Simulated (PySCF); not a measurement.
**C₂H₅Cl₃GeO (Ge(OEt)Cl3): density, localisation and related maps**

```xyz
12

Ge    0.9059   -0.0895   -1.8565
O     0.7063   -0.0685   -0.1245
C    -0.5876    0.0156    0.4631
C    -0.4236    0.0636    1.9617
H    -1.1084    0.9198    0.0994
H    -1.1929   -0.8600    0.1654
H    -1.4063    0.1321    2.4518
H     0.0849   -0.8419    2.3236
H     0.1753    0.9378    2.2558
Cl    2.9886   -0.1316   -2.2426
Cl    0.0117    1.6395   -2.7321
Cl   -0.0386   -1.7997   -2.7141
```

Geometry: PBE0-D3(BJ)/def2-SVP.

The calculation used B3LYP/def2-SVPD, SCF density, gas phase (PySCF 2.14.0).

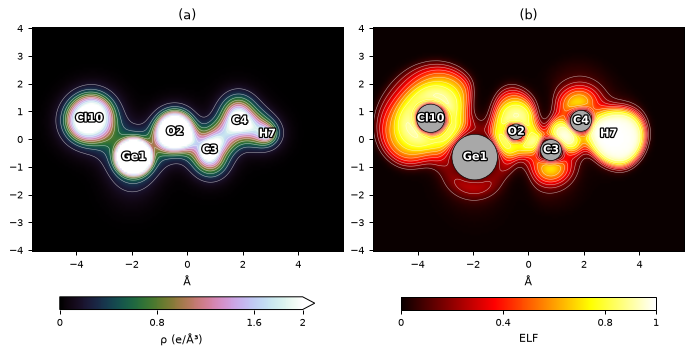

Figure 1. (a) total electron density; (b) ELF on the plane of atoms Ge1, O2 and C3. Grey discs cover the atomic cores in the ELF map.

> What do the fields say about this system?

- The plane passes through Ge, O, C, H and Cl nuclei.
- C–O (1.42 Å): ρ is about 2 e/Å³ halfway, with its minimum of 1.6 e/Å³ about 0.5 Å from C; the ELF peaks at about 0.90 between the atoms; a shared but strongly polarised pair.
- C–C (1.51 Å): ρ at the midpoint is about 1.7 e/Å³; the ELF peaks at about 0.95 between the atoms (localised, covalent bonding).
- Ge–O (1.74 Å): the density is about 1 e/Å³ at the midpoint; the ELF peaks at about 0.85 in the valence shell of O, 0.6 Å from its nucleus, and is about 0.35 at the midpoint.
- Ge–Cl (2.12 Å): ρ is about 0.79 e/Å³ halfway; the ELF peaks at about 0.85 in the valence shell of Cl, 0.8 Å from its nucleus, and is about 0.70 at the midpoint.
- C–H (1.10 Å): the density is about 1.9 e/Å³ at the midpoint; the ELF climbs to about 1 towards the hydrogen, as it does in any bond to H; a covalent bond by its length.
- The ELF also peaks beside Cl10 and O2, away from the bonds: lone-pair regions.

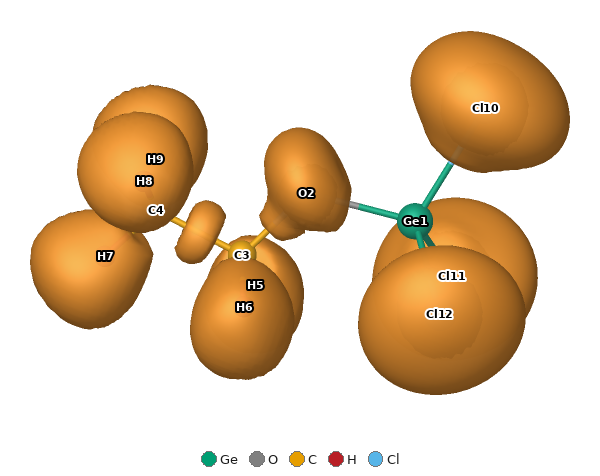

Figure 2. Isosurface of the electron localisation function at 0.75 (orange), seen at a tilt. Only the valence region is drawn (cores and ρ < 0.01 e/Å³ removed).

> Identify the bonds, lone pairs and shells in this picture.

At this value the surface marks out one region between bonded C–C atoms (shared pairs), five regions around hydrogen nuclei, one region on O in which the atom's valence shell and bonds are merged and three regions wrapped around Cl (the valence shell of each).

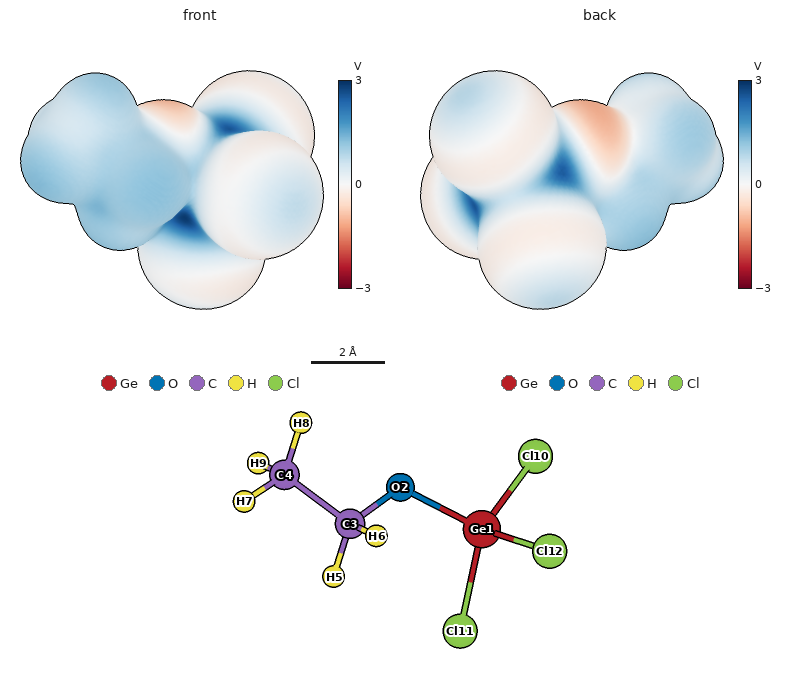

Figure 3. The molecular electrostatic potential painted on the density surface at 0.004 e/bohr³, seen from the front and from behind; red is negative and blue positive. The bare structure is drawn below in the same view.

> Where is the surface potential most negative and most positive?

The most negative region (about −1.0 V) lies over O2, the most positive (about +2.5 V) over Ge1. Cl10 shows a σ-hole: about +0.8 V at the tip opposite its bond, against about −0.2 V on its flanks. Cl11 shows a σ-hole: about +0.7 V at the tip opposite its bond, against about −0.1 V on its flanks. Cl12 shows a σ-hole: about +0.7 V at the tip opposite its bond, against about −0.1 V on its flanks. O2 is a likely acceptor of a hydrogen bond.

Timing: the TDDFT B3LYP/def2-SVPD run behind this (12 atoms in its input) took 2.5 min of wall time on one thread of AMD EPYC, with a peak memory of 0.98 GiB. The host was shared with other jobs.
